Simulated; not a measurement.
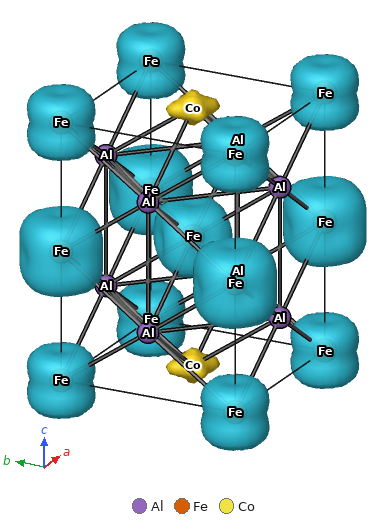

The picture shows: Al$_{4}$Fe$_{3}$Co. Isosurfaces of the spin density at +0.04 (yellow) and −0.04 e/Å³ (cyan), seen at an oblique angle. Sticks mark near contacts.

Space group P4/mmm; a structure generated by program, which may or may not match a known phase; spin-polarised.

Level of theory: DFT PBE, scalar-relativistic, plane waves, PAW.

Core electrons are frozen (PAW), and the valence fields are smoothed inside the atomic spheres.

Describe the spin distribution.

The largest spin moments sit on Fe: −0.4 μB, −0.6 μB and −1.0 μB in one cell of 8 atoms: parallel main moments (a ferromagnetic arrangement) in this solution. The cell of the calculation (8 atoms) carries 1.8 μB of net spin moment.

Timing: the run behind this (8 atoms in its input, 3 SCF iterations) took 8.1 min of wall time on one thread of Intel Xeon at 2.5 GHz (Skylake/Cascade Lake), with a peak memory of 1 GiB. The host was shared, and the program was a development build.
